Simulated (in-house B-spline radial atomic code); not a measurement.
RPA and GW calculation for Rn⁸⁺

Rn⁸⁺, configuration [Xe] 4f14 5d10. Computed at this level: RPA, second-order and SOSEX correlation energies and G0W0 (contour deformation) on a scalar-relativistic (spin-free one-electron X2C) mean field, all electrons, B-spline basis (in-house B-spline radial atomic code).

**Input**
```
Z = 86
electrons = 78.0
configuration = [Xe] 4f14 5d10
hamiltonian = x2c
method = pbeh
lmax = 9
exact_exchange_fraction = 0.2
rms_radius = 5.6915
spin_polarised = False
box_radius = 7.7
intervals = 65
```

Hardware: 1 thread of Arm Neoverse N1, 98 GiB of memory available, shared host.

The run was one of a batch that the task file lists, launched with:
```bash
python <driver script> task.json out
```

The program writes its results to a structured record and prints no log; tables and figures of this report are taken from that record.

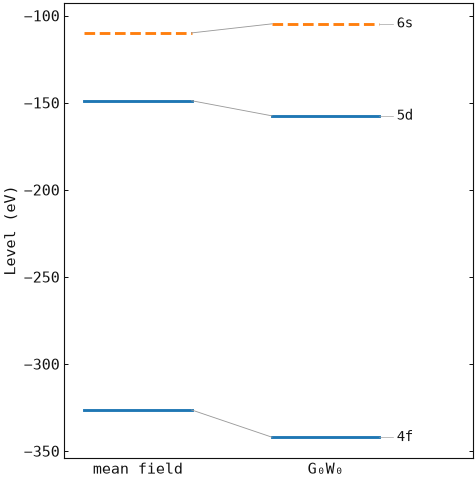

*Mean-field and G₀W₀ levels (solid occupied, dashed empty) for Rn⁸⁺ ([Xe] 4f¹⁴ 5d¹⁰). All-electron spherical atom, scalar X2C, PBE with 20 % exact exchange start, no spin-orbit coupling, Breit or QED terms; computed with a B-spline radial code. The quasi-particle equation is solved at full frequency; levels of low quasi-particle weight Z are left out. Σ columns are in eV, and Σc holds an estimate for the angular momenta beyond the basis.*

G₀W₀ moves the highest occupied level, 5d, from −148.86 to −157.56 eV (renormalisation factor Z = 0.97). The empty level 6s goes from −109.94 to −104.73 eV.

```csv
Level,Mean field (eV),Σx − vxc (eV),Σc (eV),Z,G₀W₀ (eV)
6s,−109.94,7.92,−2.71,0.98,−104.73
5d,−148.86,−8.20,−0.50,0.97,−157.56
4f,−326.41,−24.17,8.50,0.91,−342.08
```

**Summary**

```tsv
quantity	value
outcome	converged
mean-field total energy	−23547.54970 hartree
total energy with exact exchange alone	−23541.47703 hartree
exact exchange energy	−420.56903 hartree
RPA correlation, extrapolated in the angular momentum of the empty orbitals	−7.08165 hartree
RPA correlation, as summed	−6.87951 hartree
direct second-order term	−7.87958 hartree
second-order exchange term	1.95865 hartree
SOSEX term	1.86867 hartree
wall time	7.3 s
```

**Notes**

To bear in mind: spin-orbit coupling, Breit and QED terms are absent.
